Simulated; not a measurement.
# Molecular dynamics, with input and output: ZrN2H4F2 (part 1 of 5)

- system: ZrN2H4F2
- method: RHF/def2-SVP

One setting was made poor on purpose. It belongs to a series of runs on one base structure; here: dynamics from the start. Figures and captions count atoms from 1; the log counts them from 0 in places.

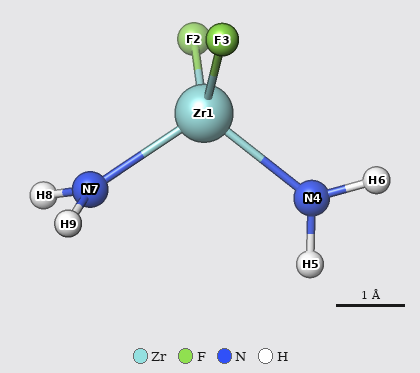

**Figure 1.** The structure as given in the input (ball-and-stick view, seen on its broad side; atoms are numbered from 1 in the order of the input). Sticks mark near contacts. Bond lengths as drawn: F–Zr 1.92 to 1.93 Å, H–N 1.01 Å and N–Zr 2.04 Å.

The input:
```yaml
crystal:
  periodic: [false, false, false]
  atoms:
    - { symbol: Zr, position_ang: [-0.018411, -0.005855, -0.031265] }
    - { symbol: F, position_ang: [-0.015155, -0.063545, 1.892543] }
    - { symbol: F, position_ang: [1.785925, 0.076613, -0.698588] }
    - { symbol: "N", position_ang: [-0.989578, 1.654532, -0.714879] }
    - { symbol: H, position_ang: [-1.918205, 1.691396, -1.09806] }
    - { symbol: H, position_ang: [-0.614237, 2.588392, -0.714563] }
    - { symbol: "N", position_ang: [-1.026319, -1.648734, -0.693228] }
    - { symbol: H, position_ang: [-1.568468, -2.269659, -0.115824] }
    - { symbol: H, position_ang: [-1.013052, -2.02314, -1.627435] }
basis:
  gaussian: { orbitals: def2-SVP }
hamiltonian:
  xc: hf
md:
  timestep: 0.25
  n_steps: 150
  ensemble: nvt_langevin
  temperature: 100.0
  initial_velocities: maxwell_boltzmann
  seed: 339919
  friction: 0.5
```

Machine: 1 thread of Intel Xeon @ 2.50GHz (Skylake/Cascade Lake), 32 GiB of memory available, shared host.

Run as:
```bash
dft run input.yaml --threads 1 --pin off --max-ram 2048MiB --backend cpu --events-out ev --progress --plain --runs-dir out
```

Log:
```
Engine: dft, x86_64-unknown-linux-gnu
Functional definition: HF
  exchange = exact_x
  correlation = 0
1168 factors; integrals over basis functions are off by at most 4.3e-4 eV
mean field evaluation 1: about -9697.0868 eV, gradient 6.2e1 eV
mean field evaluation 2: about -9697.1921 eV, gradient 6.2e1 eV
mean field evaluation 4: about -9704.4799 eV, gradient 3.1e0 eV
mean field evaluation 8: about -9704.5443 eV, gradient 9.9e-2 eV
mean field -9704.54438682 eV, -356.6354282392 hartree, gradient 2.5e-5 eV, S^2 0.000000; 0 other end points of the search recorded, 0 dependent functions left out
the calculation of the forces begins
reference -9704.54438682 eV, -356.6354282392 hartree; 24, 24 occupied and 83, 83 virtual orbitals, 1168 factors
md step     0: t =     0.00 fs  T =    88.9 K  F+E_penalty+E_count = -9704.54438682 eV  E_kin = 0.103408 eV  (39 SCF iters)
these checks for a lower state are left out or cut short: starts, cluster_reference, orbital_swaps, neighbouring_geometries, increment
1168 factors; integrals over basis functions are off by at most 4.4e-4 eV
mean field evaluation 16: about -9704.3471 eV, gradient 2.7e-3 eV
mean field -9704.54403558 eV, -356.6354153314 hartree, gradient 8.5e-6 eV, S^2 0.000000; 0 other end points of the search recorded, 0 dependent functions left out
the calculation of the forces begins
reference -9704.54403558 eV, -356.6354153314 hartree; 24, 24 occupied and 83, 83 virtual orbitals, 1168 factors
md step     1: t =     0.25 fs  T =    98.0 K  F+E_penalty+E_count = -9704.54403558 eV  E_kin = 0.114041 eV  (40 SCF iters)
[... from here on the SCF iterations and repeated set-up lines of each step are left out, up to the last step ...]
md step     2: t =     0.50 fs  T =    73.1 K  F+E_penalty+E_count = -9704.54289668 eV  E_kin = 0.085048 eV  (40 SCF iters)
md step     3: t =     0.75 fs  T =    75.3 K  F+E_penalty+E_count = -9704.54108938 eV  E_kin = 0.087577 eV  (40 SCF iters)
md step     4: t =     1.00 fs  T =    75.0 K  F+E_penalty+E_count = -9704.53930162 eV  E_kin = 0.087207 eV  (40 SCF iters)
md step     5: t =     1.25 fs  T =    84.9 K  F+E_penalty+E_count = -9704.53871695 eV  E_kin = 0.098710 eV  (40 SCF iters)
md step     6: t =     1.50 fs  T =    93.9 K  F+E_penalty+E_count = -9704.53850073 eV  E_kin = 0.109270 eV  (40 SCF iters)
md step     7: t =     1.75 fs  T =    84.2 K  F+E_penalty+E_count = -9704.53784797 eV  E_kin = 0.097977 eV  (40 SCF iters)
md step     8: t =     2.00 fs  T =    69.3 K  F+E_penalty+E_count = -9704.53658265 eV  E_kin = 0.080642 eV  (40 SCF iters)
md step     9: t =     2.25 fs  T =    89.0 K  F+E_penalty+E_count = -9704.53448017 eV  E_kin = 0.103566 eV  (40 SCF iters)
md step    10: t =     2.50 fs  T =   129.8 K  F+E_penalty+E_count = -9704.53075670 eV  E_kin = 0.151025 eV  (40 SCF iters)
md step    11: t =     2.75 fs  T =   106.4 K  F+E_penalty+E_count = -9704.52508163 eV  E_kin = 0.123810 eV  (40 SCF iters)
md step    12: t =     3.00 fs  T =   123.6 K  F+E_penalty+E_count = -9704.51777766 eV  E_kin = 0.143800 eV  (40 SCF iters)
md step    13: t =     3.25 fs  T =   135.3 K  F+E_penalty+E_count = -9704.50789244 eV  E_kin = 0.157420 eV  (40 SCF iters)
md step    14: t =     3.50 fs  T =   138.8 K  F+E_penalty+E_count = -9704.49518774 eV  E_kin = 0.161429 eV  (40 SCF iters)
md step    15: t =     3.75 fs  T =   151.7 K  F+E_penalty+E_count = -9704.48271712 eV  E_kin = 0.176431 eV  (40 SCF iters)
md step    16: t =     4.00 fs  T =   137.7 K  F+E_penalty+E_count = -9704.47302262 eV  E_kin = 0.160215 eV  (40 SCF iters)
md step    17: t =     4.25 fs  T =   156.6 K  F+E_penalty+E_count = -9704.46300686 eV  E_kin = 0.182170 eV  (40 SCF iters)
md step    18: t =     4.50 fs  T =   113.4 K  F+E_penalty+E_count = -9704.45466406 eV  E_kin = 0.131876 eV  (40 SCF iters)
md step    19: t =     4.75 fs  T =    91.6 K  F+E_penalty+E_count = -9704.45266282 eV  E_kin = 0.106588 eV  (65 SCF iters)
md step    20: t =     5.00 fs  T =   117.8 K  F+E_penalty+E_count = -9704.45830212 eV  E_kin = 0.136986 eV  (40 SCF iters)
md step    21: t =     5.25 fs  T =    91.5 K  F+E_penalty+E_count = -9704.46891299 eV  E_kin = 0.106451 eV  (40 SCF iters)
md step    22: t =     5.50 fs  T =   120.5 K  F+E_penalty+E_count = -9704.47771473 eV  E_kin = 0.140136 eV  (40 SCF iters)
md step    23: t =     5.75 fs  T =    97.9 K  F+E_penalty+E_count = -9704.48446020 eV  E_kin = 0.113863 eV  (40 SCF iters)
md step    24: t =     6.00 fs  T =    97.2 K  F+E_penalty+E_count = -9704.49116717 eV  E_kin = 0.113094 eV  (41 SCF iters)
md step    25: t =     6.25 fs  T =   152.7 K  F+E_penalty+E_count = -9704.49817266 eV  E_kin = 0.177601 eV  (40 SCF iters)
md step    26: t =     6.50 fs  T =   174.7 K  F+E_penalty+E_count = -9704.50569596 eV  E_kin = 0.203244 eV  (40 SCF iters)
md step    27: t =     6.75 fs  T =   149.2 K  F+E_penalty+E_count = -9704.51235413 eV  E_kin = 0.173615 eV  (40 SCF iters)
md step    28: t =     7.00 fs  T =   137.4 K  F+E_penalty+E_count = -9704.51652276 eV  E_kin = 0.159884 eV  (40 SCF iters)
md step    29: t =     7.25 fs  T =   168.5 K  F+E_penalty+E_count = -9704.51799469 eV  E_kin = 0.196013 eV  (40 SCF iters)
md step    30: t =     7.50 fs  T =   112.2 K  F+E_penalty+E_count = -9704.51702295 eV  E_kin = 0.130493 eV  (41 SCF iters)
md step    31: t =     7.75 fs  T =   105.3 K  F+E_penalty+E_count = -9704.51448300 eV  E_kin = 0.122478 eV  (41 SCF iters)
md step    32: t =     8.00 fs  T =   138.6 K  F+E_penalty+E_count = -9704.51005699 eV  E_kin = 0.161220 eV  (41 SCF iters)
md step    33: t =     8.25 fs  T =   135.2 K  F+E_penalty+E_count = -9704.50330417 eV  E_kin = 0.157290 eV  (41 SCF iters)
md step    34: t =     8.50 fs  T =    91.4 K  F+E_penalty+E_count = -9704.49714056 eV  E_kin = 0.106290 eV  (42 SCF iters)
md step    35: t =     8.75 fs  T =    82.4 K  F+E_penalty+E_count = -9704.49461410 eV  E_kin = 0.095909 eV  (41 SCF iters)
md step    36: t =     9.00 fs  T =    91.2 K  F+E_penalty+E_count = -9704.49435161 eV  E_kin = 0.106091 eV  (42 SCF iters)
md step    37: t =     9.25 fs  T =    76.8 K  F+E_penalty+E_count = -9704.49481522 eV  E_kin = 0.089315 eV  (42 SCF iters)
md step    38: t =     9.50 fs  T =    67.4 K  F+E_penalty+E_count = -9704.49574653 eV  E_kin = 0.078380 eV  (41 SCF iters)
md step    39: t =     9.75 fs  T =    76.4 K  F+E_penalty+E_count = -9704.49709936 eV  E_kin = 0.088903 eV  (41 SCF iters)
md step    40: t =    10.00 fs  T =    85.8 K  F+E_penalty+E_count = -9704.49931172 eV  E_kin = 0.099862 eV  (42 SCF iters)
md step    41: t =    10.25 fs  T =   104.0 K  F+E_penalty+E_count = -9704.50153364 eV  E_kin = 0.121016 eV  (41 SCF iters)
md step    42: t =    10.50 fs  T =   113.0 K  F+E_penalty+E_count = -9704.50300726 eV  E_kin = 0.131407 eV  (40 SCF iters)
md step    43: t =    10.75 fs  T =   123.3 K  F+E_penalty+E_count = -9704.50328706 eV  E_kin = 0.143389 eV  (40 SCF iters)
md step    44: t =    11.00 fs  T =    85.4 K  F+E_penalty+E_count = -9704.50123077 eV  E_kin = 0.099392 eV  (40 SCF iters)
md step    45: t =    11.25 fs  T =    74.5 K  F+E_penalty+E_count = -9704.49881417 eV  E_kin = 0.086689 eV  (41 SCF iters)
md step    46: t =    11.50 fs  T =    93.1 K  F+E_penalty+E_count = -9704.49627976 eV  E_kin = 0.108325 eV  (40 SCF iters)
md step    47: t =    11.75 fs  T =   102.5 K  F+E_penalty+E_count = -9704.49325729 eV  E_kin = 0.119190 eV  (40 SCF iters)
md step    48: t =    12.00 fs  T =   121.2 K  F+E_penalty+E_count = -9704.49051127 eV  E_kin = 0.140993 eV  (40 SCF iters)
md step    49: t =    12.25 fs  T =   137.5 K  F+E_penalty+E_count = -9704.48702529 eV  E_kin = 0.159967 eV  (40 SCF iters)
md step    50: t =    12.50 fs  T =   158.3 K  F+E_penalty+E_count = -9704.48184382 eV  E_kin = 0.184197 eV  (39 SCF iters)
md step    51: t =    12.75 fs  T =   147.4 K  F+E_penalty+E_count = -9704.47602751 eV  E_kin = 0.171433 eV  (40 SCF iters)
md step    52: t =    13.00 fs  T =   157.5 K  F+E_penalty+E_count = -9704.47053747 eV  E_kin = 0.183238 eV  (65 SCF iters)
md step    53: t =    13.25 fs  T =   170.6 K  F+E_penalty+E_count = -9704.46528667 eV  E_kin = 0.198466 eV  (40 SCF iters)
md step    54: t =    13.50 fs  T =   156.9 K  F+E_penalty+E_count = -9704.46359126 eV  E_kin = 0.182490 eV  (40 SCF iters)
md step    55: t =    13.75 fs  T =   162.8 K  F+E_penalty+E_count = -9704.46546206 eV  E_kin = 0.189371 eV  (40 SCF iters)
md step    56: t =    14.00 fs  T =   143.8 K  F+E_penalty+E_count = -9704.46977925 eV  E_kin = 0.167314 eV  (40 SCF iters)
md step    57: t =    14.25 fs  T =   170.4 K  F+E_penalty+E_count = -9704.47641017 eV  E_kin = 0.198281 eV  (40 SCF iters)
md step    58: t =    14.50 fs  T =   143.7 K  F+E_penalty+E_count = -9704.48190831 eV  E_kin = 0.167116 eV  (40 SCF iters)
md step    59: t =    14.75 fs  T =   146.9 K  F+E_penalty+E_count = -9704.48505606 eV  E_kin = 0.170925 eV  (40 SCF iters)
md step    60: t =    15.00 fs  T =   154.3 K  F+E_penalty+E_count = -9704.48487117 eV  E_kin = 0.179544 eV  (40 SCF iters)
md step    61: t =    15.25 fs  T =   160.0 K  F+E_penalty+E_count = -9704.48156544 eV  E_kin = 0.186171 eV  (41 SCF iters)
md step    62: t =    15.50 fs  T =   154.4 K  F+E_penalty+E_count = -9704.47440763 eV  E_kin = 0.179643 eV  (41 SCF iters)
md step    63: t =    15.75 fs  T =    93.3 K  F+E_penalty+E_count = -9704.46696065 eV  E_kin = 0.108491 eV  (40 SCF iters)
md step    64: t =    16.00 fs  T =    84.8 K  F+E_penalty+E_count = -9704.46084942 eV  E_kin = 0.098633 eV  (40 SCF iters)
md step    65: t =    16.25 fs  T =    91.6 K  F+E_penalty+E_count = -9704.45549220 eV  E_kin = 0.106589 eV  (40 SCF iters)
md step    66: t =    16.50 fs  T =    73.3 K  F+E_penalty+E_count = -9704.45210133 eV  E_kin = 0.085296 eV  (40 SCF iters)
md step    67: t =    16.75 fs  T =    65.7 K  F+E_penalty+E_count = -9704.45129565 eV  E_kin = 0.076406 eV  (41 SCF iters)
md step    68: t =    17.00 fs  T =    51.4 K  F+E_penalty+E_count = -9704.45365404 eV  E_kin = 0.059816 eV  (41 SCF iters)
md step    69: t =    17.25 fs  T =    73.8 K  F+E_penalty+E_count = -9704.45695605 eV  E_kin = 0.085844 eV  (40 SCF iters)
md step    70: t =    17.50 fs  T =    69.3 K  F+E_penalty+E_count = -9704.46234038 eV  E_kin = 0.080628 eV  (40 SCF iters)
md step    71: t =    17.75 fs  T =   124.5 K  F+E_penalty+E_count = -9704.47002852 eV  E_kin = 0.144814 eV  (41 SCF iters)
md step    72: t =    18.00 fs  T =   110.4 K  F+E_penalty+E_count = -9704.47708385 eV  E_kin = 0.128450 eV  (41 SCF iters)
md step    73: t =    18.25 fs  T =   114.2 K  F+E_penalty+E_count = -9704.48368991 eV  E_kin = 0.132802 eV  (40 SCF iters)
md step    74: t =    18.50 fs  T =   105.1 K  F+E_penalty+E_count = -9704.48942510 eV  E_kin = 0.122238 eV  (40 SCF iters)
md step    75: t =    18.75 fs  T =    88.5 K  F+E_penalty+E_count = -9704.49326023 eV  E_kin = 0.102982 eV  (40 SCF iters)
md step    76: t =    19.00 fs  T =    83.6 K  F+E_penalty+E_count = -9704.49516992 eV  E_kin = 0.097302 eV  (40 SCF iters)
md step    77: t =    19.25 fs  T =    69.1 K  F+E_penalty+E_count = -9704.49566911 eV  E_kin = 0.080428 eV  (40 SCF iters)
md step    78: t =    19.50 fs  T =    91.2 K  F+E_penalty+E_count = -9704.49585803 eV  E_kin = 0.106040 eV  (41 SCF iters)
md step    79: t =    19.75 fs  T =    74.7 K  F+E_penalty+E_count = -9704.49591428 eV  E_kin = 0.086943 eV  (41 SCF iters)
md step    80: t =    20.00 fs  T =    76.7 K  F+E_penalty+E_count = -9704.49572225 eV  E_kin = 0.089207 eV  (41 SCF iters)
md step    81: t =    20.25 fs  T =    60.2 K  F+E_penalty+E_count = -9704.49489694 eV  E_kin = 0.070068 eV  (41 SCF iters)
md step    82: t =    20.50 fs  T =    53.6 K  F+E_penalty+E_count = -9704.49444236 eV  E_kin = 0.062354 eV  (41 SCF iters)
md step    83: t =    20.75 fs  T =    91.6 K  F+E_penalty+E_count = -9704.49547430 eV  E_kin = 0.106559 eV  (41 SCF iters)
md step    84: t =    21.00 fs  T =   104.6 K  F+E_penalty+E_count = -9704.49703209 eV  E_kin = 0.121641 eV  (41 SCF iters)
md step    85: t =    21.25 fs  T =    80.0 K  F+E_penalty+E_count = -9704.49811427 eV  E_kin = 0.093079 eV  (66 SCF iters)
md step    86: t =    21.50 fs  T =   106.6 K  F+E_penalty+E_count = -9704.49903282 eV  E_kin = 0.123965 eV  (41 SCF iters)
md step    87: t =    21.75 fs  T =   137.6 K  F+E_penalty+E_count = -9704.49931752 eV  E_kin = 0.160064 eV  (40 SCF iters)
md step    88: t =    22.00 fs  T =   131.4 K  F+E_penalty+E_count = -9704.49841863 eV  E_kin = 0.152874 eV  (40 SCF iters)
md step    89: t =    22.25 fs  T =   152.0 K  F+E_penalty+E_count = -9704.49627137 eV  E_kin = 0.176790 eV  (40 SCF iters)
md step    90: t =    22.50 fs  T =   106.3 K  F+E_penalty+E_count = -9704.49353923 eV  E_kin = 0.123698 eV  (40 SCF iters)
md step    91: t =    22.75 fs  T =   106.8 K  F+E_penalty+E_count = -9704.49015817 eV  E_kin = 0.124243 eV  (40 SCF iters)
md step    92: t =    23.00 fs  T =    93.8 K  F+E_penalty+E_count = -9704.48598669 eV  E_kin = 0.109119 eV  (40 SCF iters)
md step    93: t =    23.25 fs  T =    69.8 K  F+E_penalty+E_count = -9704.48143861 eV  E_kin = 0.081198 eV  (40 SCF iters)
md step    94: t =    23.50 fs  T =    81.5 K  F+E_penalty+E_count = -9704.47784034 eV  E_kin = 0.094770 eV  (41 SCF iters)
md step    95: t =    23.75 fs  T =    86.2 K  F+E_penalty+E_count = -9704.47561306 eV  E_kin = 0.100230 eV  (40 SCF iters)
md step    96: t =    24.00 fs  T =    78.3 K  F+E_penalty+E_count = -9704.47328288 eV  E_kin = 0.091114 eV  (40 SCF iters)
md step    97: t =    24.25 fs  T =    84.4 K  F+E_penalty+E_count = -9704.47313599 eV  E_kin = 0.098188 eV  (41 SCF iters)
md step    98: t =    24.50 fs  T =    80.8 K  F+E_penalty+E_count = -9704.47551542 eV  E_kin = 0.094028 eV  (41 SCF iters)
md step    99: t =    24.75 fs  T =    75.8 K  F+E_penalty+E_count = -9704.47697230 eV  E_kin = 0.088154 eV  (41 SCF iters)
md step   100: t =    25.00 fs  T =    69.2 K  F+E_penalty+E_count = -9704.47853183 eV  E_kin = 0.080504 eV  (41 SCF iters)
md step   101: t =    25.25 fs  T =   101.3 K  F+E_penalty+E_count = -9704.47931864 eV  E_kin = 0.117871 eV  (40 SCF iters)
md step   102: t =    25.50 fs  T =   101.0 K  F+E_penalty+E_count = -9704.47792173 eV  E_kin = 0.117519 eV  (41 SCF iters)
md step   103: t =    25.75 fs  T =   112.9 K  F+E_penalty+E_count = -9704.47613526 eV  E_kin = 0.131389 eV  (40 SCF iters)
md step   104: t =    26.00 fs  T =   107.0 K  F+E_penalty+E_count = -9704.47515918 eV  E_kin = 0.124437 eV  (40 SCF iters)
md step   105: t =    26.25 fs  T =   119.5 K  F+E_penalty+E_count = -9704.47528329 eV  E_kin = 0.138978 eV  (40 SCF iters)
md step   106: t =    26.50 fs  T =   110.8 K  F+E_penalty+E_count = -9704.47720149 eV  E_kin = 0.128955 eV  (41 SCF iters)
md step   107: t =    26.75 fs  T =    97.9 K  F+E_penalty+E_count = -9704.47911259 eV  E_kin = 0.113875 eV  (41 SCF iters)
md step   108: t =    27.00 fs  T =   139.3 K  F+E_penalty+E_count = -9704.48032607 eV  E_kin = 0.162031 eV  (42 SCF iters)
md step   109: t =    27.25 fs  T =   135.8 K  F+E_penalty+E_count = -9704.48321620 eV  E_kin = 0.157939 eV  (41 SCF iters)
md step   110: t =    27.50 fs  T =   130.5 K  F+E_penalty+E_count = -9704.48659352 eV  E_kin = 0.151773 eV  (41 SCF iters)
md step   111: t =    27.75 fs  T =   160.2 K  F+E_penalty+E_count = -9704.48724405 eV  E_kin = 0.186416 eV  (41 SCF iters)
md step   112: t =    28.00 fs  T =   158.4 K  F+E_penalty+E_count = -9704.48590323 eV  E_kin = 0.184233 eV  (41 SCF iters)
md step   113: t =    28.25 fs  T =   144.8 K  F+E_penalty+E_count = -9704.48390067 eV  E_kin = 0.168480 eV  (40 SCF iters)
md step   114: t =    28.50 fs  T =   145.8 K  F+E_penalty+E_count = -9704.48144336 eV  E_kin = 0.169669 eV  (40 SCF iters)
md step   115: t =    28.75 fs  T =   121.4 K  F+E_penalty+E_count = -9704.47699233 eV  E_kin = 0.141261 eV  (40 SCF iters)
md step   116: t =    29.00 fs  T =   101.5 K  F+E_penalty+E_count = -9704.47144596 eV  E_kin = 0.118092 eV  (42 SCF iters)
md step   117: t =    29.25 fs  T =    95.5 K  F+E_penalty+E_count = -9704.46415602 eV  E_kin = 0.111154 eV  (41 SCF iters)
md step   118: t =    29.50 fs  T =    67.7 K  F+E_penalty+E_count = -9704.45508813 eV  E_kin = 0.078735 eV  (65 SCF iters)
md step   119: t =    29.75 fs  T =    79.9 K  F+E_penalty+E_count = -9704.44796087 eV  E_kin = 0.092945 eV  (41 SCF iters)
md step   120: t =    30.00 fs  T =    91.4 K  F+E_penalty+E_count = -9704.44210296 eV  E_kin = 0.106344 eV  (41 SCF iters)
md step   121: t =    30.25 fs  T =    94.0 K  F+E_penalty+E_count = -9704.43876639 eV  E_kin = 0.109296 eV  (41 SCF iters)
md step   122: t =    30.50 fs  T =    84.7 K  F+E_penalty+E_count = -9704.43949870 eV  E_kin = 0.098578 eV  (40 SCF iters)
md step   123: t =    30.75 fs  T =    97.6 K  F+E_penalty+E_count = -9704.44565358 eV  E_kin = 0.113527 eV  (40 SCF iters)
md step   124: t =    31.00 fs  T =    89.2 K  F+E_penalty+E_count = -9704.45468220 eV  E_kin = 0.103777 eV  (40 SCF iters)
md step   125: t =    31.25 fs  T =   121.1 K  F+E_penalty+E_count = -9704.46583522 eV  E_kin = 0.140845 eV  (40 SCF iters)
md step   126: t =    31.50 fs  T =   142.5 K  F+E_penalty+E_count = -9704.47695304 eV  E_kin = 0.165718 eV  (40 SCF iters)
md step   127: t =    31.75 fs  T =   116.3 K  F+E_penalty+E_count = -9704.48384428 eV  E_kin = 0.135314 eV  (40 SCF iters)
md step   128: t =    32.00 fs  T =    88.0 K  F+E_penalty+E_count = -9704.48691867 eV  E_kin = 0.102413 eV  (40 SCF iters)
md step   129: t =    32.25 fs  T =    85.8 K  F+E_penalty+E_count = -9704.48746255 eV  E_kin = 0.099871 eV  (40 SCF iters)
md step   130: t =    32.50 fs  T =   132.2 K  F+E_penalty+E_count = -9704.48457530 eV  E_kin = 0.153741 eV  (40 SCF iters)
md step   131: t =    32.75 fs  T =   116.7 K  F+E_penalty+E_count = -9704.47837421 eV  E_kin = 0.135799 eV  (40 SCF iters)
md step   132: t =    33.00 fs  T =    78.0 K  F+E_penalty+E_count = -9704.47341617 eV  E_kin = 0.090790 eV  (41 SCF iters)
md step   133: t =    33.25 fs  T =    74.3 K  F+E_penalty+E_count = -9704.47139351 eV  E_kin = 0.086441 eV  (40 SCF iters)
md step   134: t =    33.50 fs  T =    78.3 K  F+E_penalty+E_count = -9704.47035938 eV  E_kin = 0.091097 eV  (41 SCF iters)
md step   135: t =    33.75 fs  T =    93.9 K  F+E_penalty+E_count = -9704.47132176 eV  E_kin = 0.109234 eV  (40 SCF iters)
md step   136: t =    34.00 fs  T =    89.3 K  F+E_penalty+E_count = -9704.47380829 eV  E_kin = 0.103873 eV  (40 SCF iters)
md step   137: t =    34.25 fs  T =   102.7 K  F+E_penalty+E_count = -9704.47595028 eV  E_kin = 0.119500 eV  (40 SCF iters)
md step   138: t =    34.50 fs  T =    85.4 K  F+E_penalty+E_count = -9704.47712450 eV  E_kin = 0.099299 eV  (40 SCF iters)
md step   139: t =    34.75 fs  T =    78.8 K  F+E_penalty+E_count = -9704.47913171 eV  E_kin = 0.091619 eV  (40 SCF iters)
md step   140: t =    35.00 fs  T =    69.9 K  F+E_penalty+E_count = -9704.48263218 eV  E_kin = 0.081346 eV  (41 SCF iters)
md step   141: t =    35.25 fs  T =    79.8 K  F+E_penalty+E_count = -9704.48565471 eV  E_kin = 0.092844 eV  (41 SCF iters)
md step   142: t =    35.50 fs  T =    73.7 K  F+E_penalty+E_count = -9704.48722522 eV  E_kin = 0.085714 eV  (41 SCF iters)
md step   143: t =    35.75 fs  T =    64.5 K  F+E_penalty+E_count = -9704.48740416 eV  E_kin = 0.075031 eV  (41 SCF iters)
md step   144: t =    36.00 fs  T =    52.2 K  F+E_penalty+E_count = -9704.48722625 eV  E_kin = 0.060747 eV  (41 SCF iters)
md step   145: t =    36.25 fs  T =    80.7 K  F+E_penalty+E_count = -9704.48700026 eV  E_kin = 0.093877 eV  (41 SCF iters)
md step   146: t =    36.50 fs  T =   130.3 K  F+E_penalty+E_count = -9704.48574735 eV  E_kin = 0.151550 eV  (41 SCF iters)
md step   147: t =    36.75 fs  T =   112.7 K  F+E_penalty+E_count = -9704.48307943 eV  E_kin = 0.131082 eV  (40 SCF iters)
md step   148: t =    37.00 fs  T =   119.4 K  F+E_penalty+E_count = -9704.48057407 eV  E_kin = 0.138928 eV  (40 SCF iters)
```

The run behind this (9 atoms in its input) took 16 min (wall time) on one thread of Intel Xeon Platinum 8175M (Skylake/Cascade Lake). The machine was shared, so the time is rough. The program was a development build.
